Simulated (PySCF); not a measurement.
```yaml
atoms:
  - { symbol: F, position_ang: [-2.0342, 0.2217, 1.2653] }
  - { symbol: C, position_ang: [-1.1217, 0.3592, 0.2549] }
  - { symbol: C, position_ang: [-0.7530, -0.9971, -0.3529] }
  - { symbol: O, position_ang: [0.2358, -0.7875, -1.3401] }
  - { symbol: C, position_ang: [1.3750, -0.1998, -0.8026] }
  - { symbol: O, position_ang: [1.1174, 1.0684, -0.2257] }
  - { symbol: C, position_ang: [0.1713, 1.0118, 0.7740] }
  - { symbol: F, position_ang: [0.6533, 0.2728, 1.8345] }
  - { symbol: H, position_ang: [-1.5628, 1.0167, -0.5042] }
  - { symbol: H, position_ang: [-1.6092, -1.4551, -0.8489] }
  - { symbol: H, position_ang: [-0.3831, -1.6621, 0.4408] }
  - { symbol: H, position_ang: [1.8324, -0.8581, -0.0427] }
  - { symbol: H, position_ang: [2.0691, -0.0202, -1.6244] }
  - { symbol: H, position_ang: [0.0088, 2.0290, 1.1499] }
```

Geometry: GFN2-xTB.

The calculation used PySCF, PBE0/pcSseg-1, SCF density, gas phase, non-relativistic.

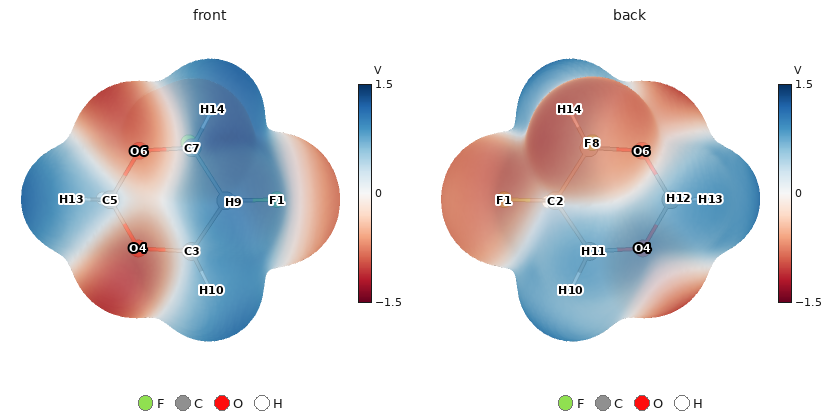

C₄H₆F₂O₂. The molecular electrostatic potential painted on the density surface at 0.002 e/bohr³, seen from the front and from behind; red is negative and blue positive.

Q: Describe the electrostatic potential map.

A: The most negative region (about −1.1 V) lies over O4, the most positive (about +1.2 V) over C2, C7 and H14. O4 is a likely acceptor of a hydrogen bond.

Q: How polar is the molecule by this calculation?

A: Its dipole moment is 1.07 D.

Cost: the PBE0/pcSseg-1 NMR shielding run behind this (14 atoms in its input) took 33 s (wall time) on one thread of Arm Neoverse V1, with a peak memory of 0.74 GiB. The host was shared with other jobs, which can slow a run.
